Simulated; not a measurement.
A series of calculations on SiNH$_{4}$OF

**1. Relaxation**

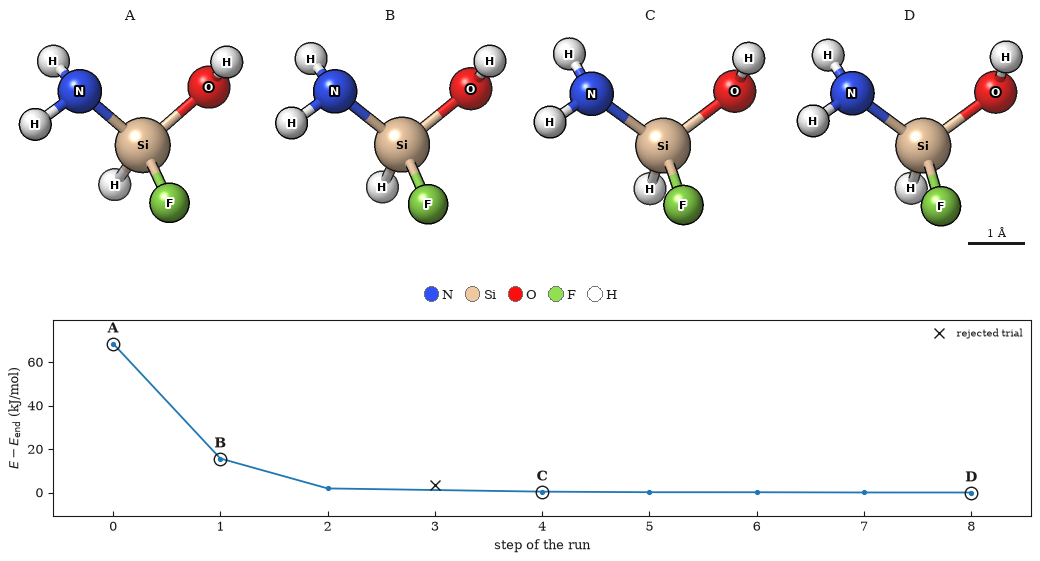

Frames of a relaxation of SiNH$_{4}$OF, marked on the history of the run. The picture is a ball-and-stick view, seen face on.

The run was meant to prepare an end point of a later path (hydrogen shift) calculation, from a guessed geometry; whether the relaxed structure still is that end point isn't judged here.

Theory: RKS PBE0-D4/cc-pVDZ.

Input file:
```yaml
crystal:
  periodic: [false, false, false]
  atoms:
    - { symbol: "N", position_ang: [-1.0255, 0.404, -0.0543] }
    - { symbol: Si, position_ang: [0.5305, -0.0312, -0.1989] }
    - { symbol: O, position_ang: [0.6991, -1.0655, 1.0435] }
    - { symbol: F, position_ang: [0.756, -0.8117, -1.5739] }
    - { symbol: H, position_ang: [-1.3012, 0.9946, -0.9041] }
    - { symbol: H, position_ang: [-1.1522, 1.0904, 0.7281] }
    - { symbol: H, position_ang: [1.4282, 1.1613, -0.1151] }
    - { symbol: H, position_ang: [0.1573, -1.799, 1.019] }
basis:
  gaussian: { orbitals: cc-pVDZ }
hamiltonian:
  xc: pbe0
  dispersion: d4
relax:
  f_tol: 0.02
  max_steps: 50
```

Command:
```bash
dft run input.yaml --threads 1 --pin off --max-ram 2048MiB --backend cpu --events-out ev --progress --plain --runs-dir out
```

Q: Describe the path.

A: After 7 accepted moves (8 points after the start) the energy has fallen by 68.5 kJ/mol. Largest force component: 4.7 eV/Å at the start, 0.0095 eV/Å at the end. The line search rejected the trial step at point 3 of the run, counted from 0. H7 moves most after the best rigid fit: 0.32 Å. By element the largest moves are H 0.32 Å, F 0.17 Å, O 0.17 Å, N 0.14 Å, Si 0.05 Å. Near-neighbour distances that change, for instance: N1–Si2 1.622 → 1.727 Å, N1–H5 1.071 → 1.016 Å, O3–H8 0.912 → 0.966 Å, Si2–F4 1.597 → 1.644 Å. Bond angles that change, for instance: O3–Si2–H7 113.7° → 104.5°, N1–Si2–H7 110.9° → 119.9°, N1–Si2–O3 101.7° → 110.0°. The run took 53 s on 1 thread of Arm Neoverse N1, on a shared host, peak memory 0.15 GiB. From step 0 to 1: H7 moves most (0.15 Å), energy −52.9 kJ/mol. From step 1 to 4: H7 moves most (0.15 Å), energy −15.2 kJ/mol. From step 4 to 8: H5 moves most (0.08 Å), energy −0.39 kJ/mol.

**2. Relaxation**

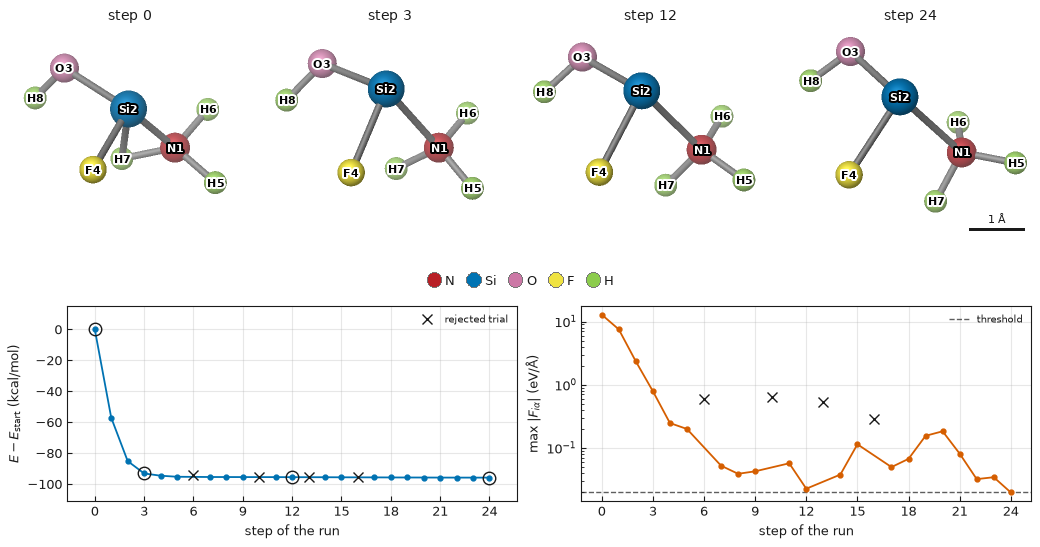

Frames of a relaxation of SiNH₄OF, marked on the history of the run. A ball-and-stick model, seen from a free direction.

The run was meant to prepare an end point of a later path (hydrogen shift) calculation, from a guessed geometry; whether the relaxed structure still is that end point isn't judged here.

All numbers below come from RKS PBE0-D4/cc-pVDZ. Set-up: no spin polarisation; force threshold 0.02 eV/Å; at most 50 steps.

Question: Describe the path.

Answer: The atom that moves furthest after the best rigid fit is H7 (1.02 Å). Largest moves by element: H 1.02 Å, F 0.66 Å, Si 0.50 Å, O 0.33 Å, N 0.16 Å. Near-neighbour distances that change, for instance: Si2–H7 1.753 → 2.636 Å, N1–Si2 1.622 → 2.167 Å, Si2–F4 1.597 → 1.703 Å, Si2–O3 1.625 → 1.715 Å. Among the angles between lasting bonds that change: Si2–N1–H7 79.1° → 105.8°, N1–Si2–F4 110.1° → 84.9°, H5–N1–H7 130.7° → 108.3°. After 20 accepted moves (24 points after the start) the energy has fallen by 95.8 kcal/mol. Largest force component: 13 eV/Å at the start, 0.02 eV/Å at the end. The line search rejected the trial steps at points 6, 10, 13, 16 of the run, counted from 0. From step 0 to 3: Si2 moves most (0.48 Å), energy −93.1 kcal/mol. From step 3 to 12: H7 moves most (0.36 Å), energy −2.41 kcal/mol. From step 12 to 24: H atoms move most (0.46 Å), energy −0.29 kcal/mol.

```csv
step,"E − E(0), kcal/mol","largest force component, eV/Å",note
0,0.00,12.8414,
1,-57.08,7.5030,
2,-85.09,2.3365,
3,-93.07,0.7885,
4,-94.53,0.2471,
5,-95.21,0.1991,
6,-93.91,0.5848,rejected
7,-95.37,0.0523,
8,-95.39,0.0389,
9,-95.42,0.0426,
10,-95.10,0.6405,rejected
11,-95.44,0.0570,
12,-95.48,0.0226,
13,-95.33,0.5311,rejected
14,-95.52,0.0378,
15,-95.56,0.1140,
16,-95.55,0.2887,rejected
17,-95.61,0.0497,
18,-95.66,0.0670,
19,-95.69,0.1552,
20,-95.70,0.1830,
21,-95.74,0.0811,
22,-95.76,0.0320,
23,-95.77,0.0343,
24,-95.77,0.0197,
```

**3. Path**

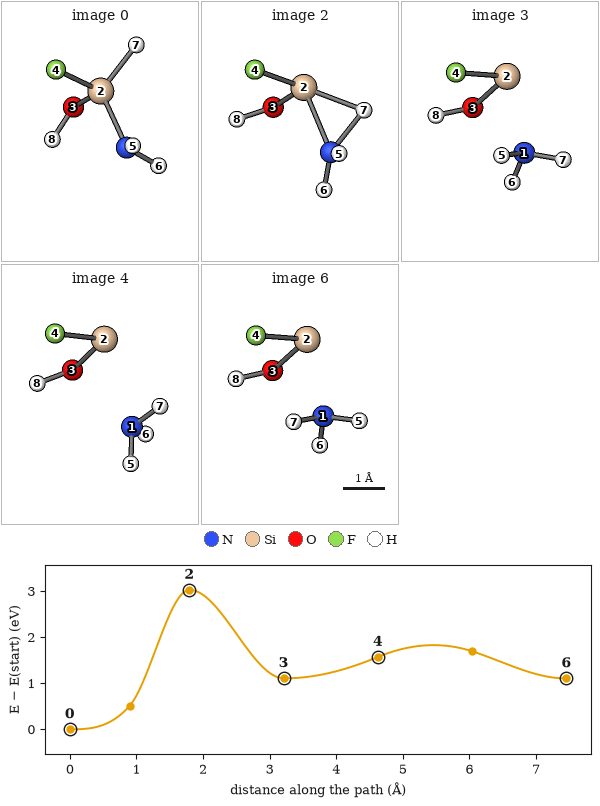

NEB run on SiNH₄OF. Images are numbered from 0 (start) to 6 (end). A ball-and-stick model, seen from a free direction.

All numbers below come from RKS PBE0-D4/cc-pVDZ. Set-up: 5 movable images; climbing image; force threshold 0.05 eV/Å; iteration limit 60; starting path through a guess of the saddle point.

> What happens along the path, and what is the barrier?

The path has more than one stage, and so few images may leave a stage unresolved. Breaking: Si2–H7 (1.49 → 1.62 at the top → 2.64 Å). Forming: N1–H7 (2.78 → 1.43 at the top → 1.02 Å). The highest point, image 2, lies 3.03 eV above the start and 1.92 eV above the end; the end is at +1.11 eV relative to the start. The profile has 2 maxima (images 2, 5) with a dip at image 3 (+1.11 eV), so the process runs in steps. The band converged in 56 iterations. The largest component of the band force went from 150 to 0.022 eV/Å. The climbing image converged on the top of the path. Its vibrational analysis gives one imaginary mode (1486i cm⁻¹), as a transition state must have.

Cost: 21 min on 1 thread of Arm Neoverse N1, with other jobs on the host, peak memory 0.15 GiB.
